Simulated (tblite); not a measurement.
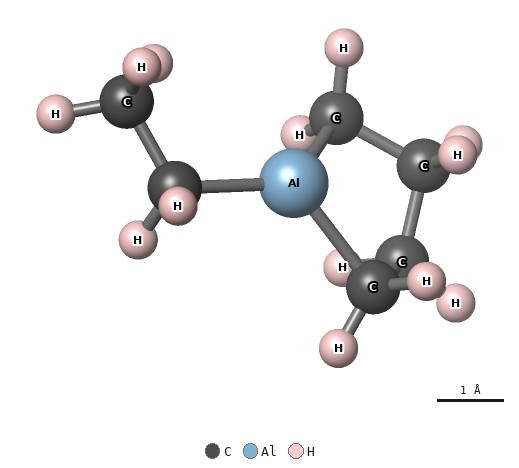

*The structure as given in the input (ball-and-stick view, seen at a tilt). Sticks mark near contacts.*

Run report: C₆H₁₃Al, geometry relaxation (part 1 of 4)

- system: C₆H₁₃Al
- method: GFN2-xTB geometry optimisation, gas phase (tblite 0.8.0)

It belongs to a series of runs on one base structure; here: H on Al replaced by C2H5.

The program's output
```
step      E/eV     max force
  0    -556.72890    1.358
  1    -556.88521    0.983
  2    -557.04715    0.819
  3    -557.14091    0.930
  4    -557.21367    0.651
  5    -557.23788    0.321
  6    -557.26568    0.301
  7    -557.28191    0.264
  8    -557.29281    0.211
  9    -557.30259    0.194
 10    -557.31288    0.224
 11    -557.32195    0.235
 12    -557.32905    0.185
 13    -557.33487    0.177
 14    -557.34151    0.185
 15    -557.34988    0.224
 16    -557.35818    0.247
 17    -557.36501    0.189
 18    -557.37147    0.178
 19    -557.37881    0.247
 20    -557.38706    0.315
 21    -557.39470    0.242
 22    -557.39995    0.143
 23    -557.40325    0.123
 24    -557.40579    0.144
 25    -557.40784    0.131
 26    -557.40937    0.069
 27    -557.41057    0.066
 28    -557.41162    0.075
 29    -557.41256    0.083
 30    -557.41346    0.066
 31    -557.41442    0.076
 32    -557.41544    0.084
 33    -557.41644    0.064
 34    -557.41737    0.062
 35    -557.41834    0.072
 36    -557.41951    0.104
 37    -557.42097    0.113
 38    -557.42259    0.085
 39    -557.42417    0.092
 40    -557.42569    0.086
 41    -557.42740    0.124
 42    -557.42932    0.110
 43    -557.43125    0.096
 44    -557.43285    0.107
 45    -557.43396    0.176
 46    -557.43574    0.148
 47    -557.43791    0.079
 48    -557.44001    0.090
 49    -557.44217    0.099
 50    -557.44364    0.085
 51    -557.44424    0.081
 52    -557.44467    0.059
 53    -557.44507    0.036
 54    -557.44567    0.049
 55    -557.44587    0.045
 56    -557.44613    0.033
 57    -557.44631    0.034
 58    -557.44655    0.035
 59    -557.44679    0.039
 60    -557.44706    0.042
 61    -557.44731    0.038
 62    -557.44757    0.034
 63    -557.44778    0.028
 64    -557.44792    0.026
 65    -557.44802    0.028
 66    -557.44812    0.026
 67    -557.44825    0.023
 68    -557.44840    0.024
 69    -557.44855    0.028
 70    -557.44868    0.024
 71    -557.44880    0.028
 72    -557.44892    0.020
 73    -557.44912    0.030
 74    -557.44928    0.030
 75    -557.44946    0.037
 76    -557.44967    0.039
 77    -557.44994    0.033
 78    -557.45022    0.031
 79    -557.45045    0.036
 80    -557.45063    0.031
 81    -557.45079    0.025
 82    -557.45094    0.028
 83    -557.45107    0.026
 84    -557.45116    0.028
 85    -557.45126    0.027
 86    -557.45144    0.032
 87    -557.45171    0.043
 88    -557.45200    0.037
 89    -557.45223    0.033
 90    -557.45240    0.026
 91    -557.45256    0.025
 92    -557.45275    0.034
 93    -557.45300    0.029
 94    -557.45321    0.026
 95    -557.45332    0.023
 96    -557.45339    0.015
 97    -557.45344    0.022
 98    -557.45349    0.018
 99    -557.45355    0.013
100    -557.45357    0.009
```

Trajectory as extended XYZ (Å, eV, eV/Å), 41 of the 101 frames kept, from step=0 to step=100
```
20
Properties=species:S:1:pos:R:3:forces:R:3 step=0 energy=-556.72890
C     3.0731   -0.6997   -0.2764    0.2310  -0.0940   0.2770
C     2.1860    0.5091   -0.5141    0.2450   1.0410   0.4220
Al    0.3571    0.3070    0.1932   -0.6910  -0.0280  -1.0270
C    -1.1763    1.6049   -0.1018    1.0430  -0.6760   0.5480
C    -2.2301    0.5558   -0.4627    0.1940   0.1250  -0.7690
C    -2.1103   -0.5755    0.5375    0.4760   0.2700   0.9890
C    -0.8253   -1.3243    0.1722    0.5560   0.5050   0.6090
H     3.8285   -0.7561   -1.0799   -0.2970  -0.4330   0.5560
H     2.4238   -1.5835   -0.2030    0.6050  -0.1230  -0.2740
H     3.5640   -0.5488    0.7035   -0.0330  -0.4220  -0.5370
H     2.1202    0.7604   -1.5882    0.0780   0.0130   0.3190
H     2.6913    1.3573    0.0008   -0.2320   0.0910  -0.5850
H    -0.9752    2.3034   -0.9041   -0.3160   0.4460   0.1040
H    -1.3739    2.0799    0.8672   -0.5580   0.5060  -0.4170
H    -1.9175    0.1043   -1.4390   -0.7170   0.6380   0.3620
H    -3.2427    0.9823   -0.5135    0.2030  -0.1820  -0.0930
H    -1.9096   -0.0635    1.5226   -0.6780  -0.7000  -0.3540
H    -2.9877   -1.2310    0.5692    0.0800   0.2080   0.1240
H    -0.5287   -2.0550    0.9345   -0.4500  -0.4810  -0.4150
H    -0.9721   -1.7163   -0.8307    0.2610  -0.7030   0.1610
20
Properties=species:S:1:pos:R:3:forces:R:3 step=2 energy=-557.04715
C     3.0748   -0.6973   -0.2674   -0.3340   0.2470  -0.0900
C     2.1936    0.5425   -0.4969   -0.1440  -0.3790  -0.0030
Al    0.3339    0.3050    0.1405    0.4420  -0.1140  -0.6800
C    -1.1318    1.5837   -0.0864   -0.2050   0.5270  -0.1400
C    -2.2200    0.5616   -0.4763    0.1570   0.0930   0.7460
C    -2.0956   -0.5674    0.5625   -0.0690  -0.1510  -0.7000
C    -0.8017   -1.3067    0.1930    0.0020  -0.3180  -0.0760
H     3.8171   -0.7777   -1.0557    0.0800  -0.2430   0.0510
H     2.4522   -1.5907   -0.2165    0.1910  -0.1690  -0.1580
H     3.5667   -0.5694    0.6846    0.2560  -0.2320   0.2300
H     2.1244    0.7620   -1.5728    0.0740   0.0750   0.1190
H     2.6865    1.3727   -0.0227    0.2670   0.7380  -0.0160
H    -0.9911    2.3207   -0.8922   -0.1600   0.0780   0.3290
H    -1.4022    2.1046    0.8463   -0.2900   0.2130  -0.3600
H    -1.9498    0.1307   -1.4317   -0.2380   0.0760  -0.4140
H    -3.2326    0.9749   -0.5182    0.1230   0.0540   0.0180
H    -1.9417   -0.0910    1.5180   -0.3250   0.0160   0.6210
H    -2.9800   -1.2190    0.5761    0.1630   0.1160   0.0570
H    -0.5500   -2.0813    0.9166   -0.2220  -0.4010  -0.0770
H    -0.9579   -1.7473   -0.8135    0.2350  -0.2240   0.5430
20
Properties=species:S:1:pos:R:3:forces:R:3 step=5 energy=-557.23788
C     3.0652   -0.6866   -0.2612    0.2580  -0.1630   0.0480
C     2.2024    0.5581   -0.4812    0.2940   0.0730  -0.0830
Al    0.3432    0.2936    0.0502   -0.0580  -0.0060   0.0530
C    -1.1208    1.6053   -0.0815   -0.2750   0.1190  -0.1050
C    -2.2017    0.5726   -0.4545   -0.0970  -0.0030  -0.1390
C    -2.0818   -0.5672    0.5552   -0.0130  -0.0400   0.1400
C    -0.7845   -1.3210    0.2097   -0.0910  -0.2100   0.0830
H     3.8163   -0.8109   -1.0354    0.1410   0.0700  -0.1240
H     2.4843   -1.6098   -0.2391   -0.1690   0.0230  -0.0020
H     3.5860   -0.6051    0.6868    0.0270  -0.0790   0.1600
H     2.1352    0.7698   -1.5563    0.1100   0.0440  -0.1340
H     2.6972    1.4331   -0.0487    0.0380   0.0680  -0.0430
H    -1.0157    2.3493   -0.8671   -0.0430   0.2470  -0.2000
H    -1.4472    2.1445    0.8074   -0.0680   0.1450   0.1310
H    -1.9946    0.1625   -1.4501    0.0430   0.0390  -0.0230
H    -3.2151    0.9772   -0.5130   -0.0150   0.1680   0.2710
H    -1.9940   -0.1189    1.5518   -0.0160  -0.0540   0.0340
H    -2.9659   -1.2063    0.5794   -0.0350  -0.1260  -0.2100
H    -0.5846   -2.1350    0.9017   -0.0230  -0.1450   0.2410
H    -0.9291   -1.7945   -0.7668   -0.0100  -0.1690  -0.1000
20
Properties=species:S:1:pos:R:3:forces:R:3 step=8 energy=-557.29281
C     3.0889   -0.6972   -0.2564    0.0140   0.0820  -0.0370
C     2.2341    0.5649   -0.4868   -0.0660  -0.0170  -0.0160
Al    0.3417    0.2913    0.0294   -0.0920   0.0870   0.0890
C    -1.1451    1.6312   -0.0930    0.2050  -0.0420   0.0260
C    -2.2076    0.5761   -0.4552   -0.0260   0.0530   0.0520
C    -2.0820   -0.5740    0.5597   -0.0290  -0.0390  -0.0760
C    -0.7890   -1.3504    0.2230    0.0530   0.0780   0.0260
H     3.8355   -0.8139   -1.0418    0.0840  -0.0030   0.0900
H     2.4759   -1.6082   -0.2468    0.0330   0.1820  -0.0150
H     3.5960   -0.6278    0.7061   -0.0240  -0.0770  -0.0780
H     2.1563    0.7765   -1.5666    0.1880  -0.0460  -0.0070
H     2.7088    1.4597   -0.0614    0.0570  -0.1480  -0.0450
H    -1.0322    2.3849   -0.8804   -0.1420  -0.0060  -0.0260
H    -1.4687    2.1720    0.8059    0.0150  -0.0160  -0.0860
H    -2.0040    0.1766   -1.4590   -0.0510   0.0480   0.1060
H    -3.2147    0.9977   -0.4771   -0.0890  -0.0080   0.1290
H    -2.0116   -0.1345    1.5663    0.0100  -0.1060  -0.1490
H    -2.9655   -1.2175    0.5536   -0.0270  -0.0390  -0.1270
H    -0.5994   -2.1669    0.9268   -0.0510   0.0970   0.0720
H    -0.9224   -1.8299   -0.7591   -0.0620  -0.0790   0.0730
20
Properties=species:S:1:pos:R:3:forces:R:3 step=10 energy=-557.31288
C     3.1017   -0.6956   -0.2576   -0.1400   0.1280  -0.0440
C     2.2432    0.5654   -0.4920   -0.1380  -0.0900  -0.0200
Al    0.3339    0.2980    0.0317    0.1840  -0.0060  -0.0200
C    -1.1414    1.6397   -0.0971   -0.0810   0.0490  -0.0320
C    -2.2135    0.5817   -0.4515    0.0530   0.0660   0.1990
C    -2.0855   -0.5806    0.5550   -0.0170  -0.0300  -0.2210
C    -0.7879   -1.3574    0.2303   -0.0210   0.0350  -0.1020
H     3.8523   -0.8137   -1.0382    0.0640  -0.0110   0.0880
H     2.4728   -1.5913   -0.2509    0.0410   0.0230  -0.0650
H     3.5979   -0.6432    0.7089    0.0230   0.0000  -0.0210
H     2.1823    0.7753   -1.5733    0.1190  -0.0590   0.0100
H     2.7191    1.4569   -0.0697    0.0740  -0.0450   0.0290
H    -1.0512    2.3995   -0.8901   -0.0940  -0.1550   0.0980
H    -1.4750    2.1819    0.7999    0.0820  -0.0370  -0.0950
H    -2.0111    0.1861   -1.4535   -0.1170   0.0420   0.0100
H    -3.2227    1.0067   -0.4486    0.0260  -0.0630   0.0460
H    -2.0168   -0.1497    1.5592   -0.0390  -0.0540   0.0130
H    -2.9683   -1.2270    0.5295    0.0060   0.0090  -0.0770
H    -0.6091   -2.1705    0.9462   -0.0360   0.1840  -0.0070
H    -0.9259   -1.8513   -0.7508    0.0120   0.0120   0.2110
20
Properties=species:S:1:pos:R:3:forces:R:3 step=12 energy=-557.32905
C     3.1062   -0.6881   -0.2602   -0.0490  -0.0420   0.0220
C     2.2445    0.5645   -0.4970    0.0410   0.0070  -0.0310
Al    0.3352    0.3035    0.0310    0.1570  -0.0500  -0.0820
C    -1.1396    1.6458   -0.1004   -0.1630  -0.0260  -0.0100
C    -2.2161    0.5899   -0.4407   -0.0060  -0.0240   0.0340
C    -2.0884   -0.5869    0.5424   -0.0050   0.0200  -0.0210
C    -0.7866   -1.3579    0.2327   -0.0380   0.0530  -0.0580
H     3.8698   -0.8143   -1.0278    0.0030   0.0370   0.0410
H     2.4735   -1.5758   -0.2596   -0.0100  -0.1430  -0.0920
H     3.5999   -0.6566    0.7081   -0.0040   0.0870   0.0380
H     2.2126    0.7702   -1.5784    0.0080  -0.0310  -0.0350
H     2.7315    1.4501   -0.0762    0.0230   0.0290   0.0690
H    -1.0743    2.4035   -0.8936   -0.0110  -0.1190   0.0180
H    -1.4757    2.1894    0.7895    0.0930   0.0180   0.0630
H    -2.0266    0.1991   -1.4461   -0.1220   0.0540  -0.0530
H    -3.2277    1.0101   -0.4207    0.0560  -0.0330   0.0260
H    -2.0251   -0.1689    1.5514   -0.0750  -0.0390   0.0760
H    -2.9704   -1.2343    0.5030    0.0210   0.0210  -0.0760
H    -0.6203   -2.1612    0.9621    0.0210   0.1830   0.0160
H    -0.9278   -1.8713   -0.7324    0.0600  -0.0040   0.0560
20
Properties=species:S:1:pos:R:3:forces:R:3 step=15 energy=-557.34988
C     3.1073   -0.6890   -0.2590    0.1050  -0.1380   0.0340
C     2.2568    0.5664   -0.5076    0.1560   0.0440  -0.0050
Al    0.3525    0.3056    0.0156   -0.1920   0.0680  -0.0860
C    -1.1516    1.6450   -0.1019    0.1900  -0.0870   0.0810
C    -2.2235    0.5955   -0.4267   -0.1170  -0.0270  -0.1410
C    -2.0932   -0.5915    0.5288   -0.0280   0.0050   0.1590
C    -0.7872   -1.3468    0.2304    0.0670   0.0500   0.0690
H     3.8908   -0.8089   -1.0080   -0.0240   0.0270  -0.0170
H     2.4750   -1.5790   -0.2849    0.0470  -0.0810  -0.0220
H     3.5985   -0.6596    0.7126   -0.1260   0.0350   0.0480
H     2.2510    0.7601   -1.5906   -0.0370   0.0450  -0.0330
H     2.7497    1.4455   -0.0744   -0.0270   0.0080   0.0010
H    -1.1044    2.3916   -0.8988    0.0520   0.0150  -0.1030
H    -1.4623    2.2015    0.7882    0.0520  -0.0230   0.1060
H    -2.0659    0.2242   -1.4453   -0.0520   0.0150  -0.0370
H    -3.2302    1.0107   -0.3813   -0.1400   0.0760   0.0380
H    -2.0491   -0.2000    1.5518   -0.0850  -0.0250  -0.0020
H    -2.9700   -1.2408    0.4576   -0.0100  -0.0380  -0.0380
H    -0.6287   -2.1209    0.9868    0.1270   0.0610   0.1030
H    -0.9207   -1.8990   -0.7061    0.0430  -0.0300  -0.1540
20
Properties=species:S:1:pos:R:3:forces:R:3 step=18 energy=-557.37147
C     3.1168   -0.7026   -0.2560   -0.0130   0.0930  -0.0470
C     2.2840    0.5665   -0.5218   -0.1380  -0.0740   0.0140
Al    0.3571    0.3158   -0.0139   -0.0170   0.0190  -0.0930
C    -1.1523    1.6395   -0.0997   -0.0320   0.0590  -0.0920
C    -2.2462    0.6017   -0.4185   -0.0210   0.0850   0.0910
C    -2.1050   -0.5982    0.5220   -0.0310  -0.0340  -0.1120
C    -0.7833   -1.3323    0.2310    0.0030  -0.0370   0.0160
H     3.9150   -0.7997   -0.9892    0.0650  -0.0650  -0.0160
H     2.4840   -1.5941   -0.3160    0.1220   0.0360   0.0500
H     3.5792   -0.6586    0.7279   -0.1180  -0.1020   0.0470
H     2.2905    0.7551   -1.6081   -0.0030   0.0700   0.0630
H     2.7690    1.4415   -0.0704   -0.0090  -0.0330  -0.0660
H    -1.1291    2.3748   -0.9135    0.1030   0.0380   0.0490
H    -1.4351    2.2072    0.7991    0.0500  -0.1160  -0.0600
H    -2.1185    0.2530   -1.4505   -0.0420  -0.0080   0.0580
H    -3.2505    1.0223   -0.3314   -0.0520   0.0780  -0.0040
H    -2.0884   -0.2360    1.5552   -0.0870   0.0110  -0.0430
H    -2.9705   -1.2549    0.4013   -0.0090  -0.0810   0.0630
H    -0.6165   -2.0621    1.0289    0.1770  -0.0200   0.0080
H    -0.9052   -1.9282   -0.6890    0.0500   0.0840   0.0750
20
Properties=species:S:1:pos:R:3:forces:R:3 step=20 energy=-557.38706
C     3.1238   -0.7064   -0.2574   -0.0670   0.1000  -0.0290
C     2.2906    0.5617   -0.5283   -0.1570  -0.0450  -0.0240
Al    0.3518    0.3250   -0.0432    0.1770  -0.1200  -0.0140
C    -1.1486    1.6368   -0.1038   -0.2730   0.0490  -0.1500
C    -2.2652    0.6119   -0.4112    0.0240   0.0020   0.1060
C    -2.1154   -0.6044    0.5142   -0.0200  -0.0150  -0.1060
C    -0.7781   -1.3236    0.2352   -0.0600   0.0230  -0.0080
H     3.9330   -0.7997   -0.9797    0.0880  -0.0270   0.0580
H     2.5034   -1.6035   -0.3299    0.0310   0.0160   0.0160
H     3.5514   -0.6655    0.7418   -0.0170  -0.0920   0.0090
H     2.3097    0.7606   -1.6125   -0.0070   0.0310   0.0280
H     2.7770    1.4353   -0.0740   -0.0310  -0.0420  -0.0300
H    -1.1301    2.3682   -0.9201    0.0710   0.1080   0.0710
H    -1.4118    2.1974    0.8036    0.0440  -0.0510  -0.0680
H    -2.1552    0.2691   -1.4485   -0.0560   0.0160   0.0830
H    -3.2711    1.0380   -0.3041    0.1330   0.0240  -0.0030
H    -2.1225   -0.2562    1.5521   -0.0490   0.0090  -0.0460
H    -2.9717   -1.2713    0.3755    0.0190  -0.0530   0.0420
H    -0.5866   -2.0265    1.0551    0.1070  -0.0020  -0.1100
H    -0.8895   -1.9362   -0.6775    0.0440   0.0690   0.1760
20
Properties=species:S:1:pos:R:3:forces:R:3 step=22 energy=-557.39995
C     3.1284   -0.7055   -0.2594   -0.0110  -0.0470   0.0180
C     2.2913    0.5573   -0.5363    0.0340   0.0090  -0.0520
Al    0.3544    0.3272   -0.0727    0.0360  -0.0750   0.0710
C    -1.1568    1.6357   -0.1150   -0.0580  -0.0330  -0.0580
C    -2.2822    0.6214   -0.4000   -0.0050  -0.0750  -0.0390
C    -2.1259   -0.6115    0.5031   -0.0090  -0.0030   0.0550
C    -0.7749   -1.3127    0.2410   -0.0220   0.0650   0.0160
H     3.9563   -0.8012   -0.9638    0.0330   0.0530   0.1180
H     2.5232   -1.6098   -0.3445   -0.0650  -0.0150  -0.0390
H     3.5256   -0.6795    0.7538    0.0290  -0.0210  -0.0300
H     2.3313    0.7665   -1.6165   -0.0400  -0.0060  -0.0570
H     2.7835    1.4272   -0.0805   -0.0730  -0.0190   0.0270
H    -1.1318    2.3716   -0.9235   -0.0080   0.1420   0.0140
H    -1.3896    2.1888    0.8023    0.0150   0.0080  -0.0210
H    -2.1963    0.2883   -1.4410   -0.0460  -0.0020   0.0130
H    -3.2826    1.0542   -0.2741    0.1140   0.0040   0.0350
H    -2.1595   -0.2786    1.5453   -0.0040   0.0100  -0.0220
H    -2.9714   -1.2900    0.3494    0.0350  -0.0160  -0.0120
H    -0.5560   -1.9933    1.0742    0.0300   0.0210  -0.1190
H    -0.8722   -1.9454   -0.6544    0.0160  -0.0030   0.0810
```

Run time: the GFN2-xTB geometry optimisation behind this (20 atoms in its input) needed 2.4 s of wall time on one thread of Intel Xeon at 2.5 GHz, with a peak memory of 0.18 GiB. The host was shared with other jobs, which can slow a run.
